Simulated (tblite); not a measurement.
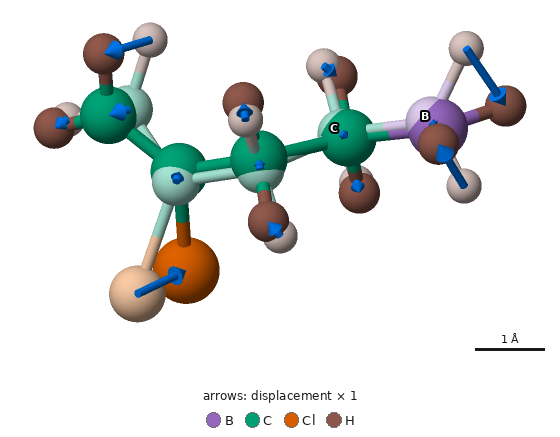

A relaxation of C4H8BCl. The starting structure is drawn faded, the final one solid; blue arrows show the displacements, at their true length. The two geometries are superimposed by the best rigid fit.

A ball-and-stick model, seen at a tilt.

All numbers below come from tblite 0.8.0, GFN2-xTB geometry optimisation, gas phase. 

What happened in the run?

After 103 geometry steps the energy has fallen by 0.228 eV. The largest move after the best rigid fit is that of an H atom, 1.19 Å. Largest moves by element: H 1.19 Å, Cl 1.08 Å, C 0.37 Å, B 0.13 Å. Near-neighbour distances that change, for instance: C–C 1.347 → 1.321 Å, C–Cl 1.764 → 1.740 Å, C–H 1.119 → 1.096 Å, B–H 1.190 → 1.169 Å. Among the angles between lasting bonds that change: C–C–Cl 119.4° → 113.9°, B–C–C 111.6° → 116.7°, C–C–C 121.8° → 126.4°. Among other motions, groups turn about B–C by about 55°, C–C by about 40°. Cost: 2.7 s on 1 thread of Intel(R) Xeon(R) Processor @ 2.50GHz (shared host).
